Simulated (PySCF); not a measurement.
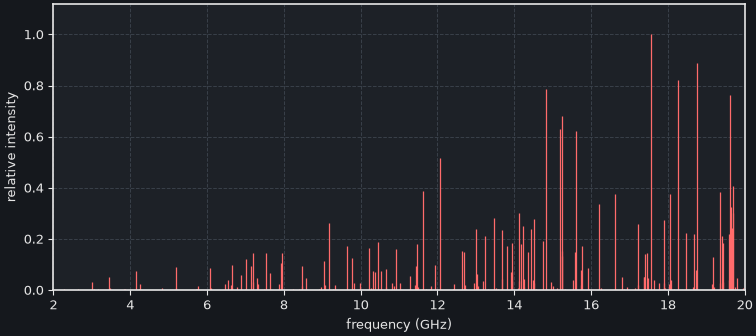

Simulated rotational absorption lines between 2 and 20 GHz at 2 K: rigid rotor with the equilibrium constants and dipole of one optimised conformer (PBE0-D3(BJ)/def2-SVP, PySCF 2.14.0), commonest isotopes; no centrifugal distortion, hyperfine structure, internal rotation or nuclear-spin weights; lines within 1 MHz of each other are summed.

**Which molecule gives this spectrum?**
A. C₂H₇OPSi, SMILES C=C[Si@@H](O)P
B. C₄H₈S₃, SMILES CSC1SCCS1
C. C₁₀H₁₂ (1,2,3,4-tetrahydronaphthalene), SMILES c1ccc2c(c1)CCCC2

Option A. Rotational constants A, B, C = 4.551, 1.923, 1.538 GHz, |μa|, |μb|, |μc| = 0.46, 0.85, 0.40 D.

Caveats: coarse grid, loose stop and no frequency check, small forces are noise and the end may be a saddle.

Time and hardware: 3 timed runs behind this (PBE0-D3(BJ)/def2-SVP geometry optimisation; inputs of 12 to 22 atoms) took 1.8 to 6.5 min of wall time each, on one thread of AMD EPYC or Intel Xeon at 2.5 GHz. The hosts were shared with other jobs.
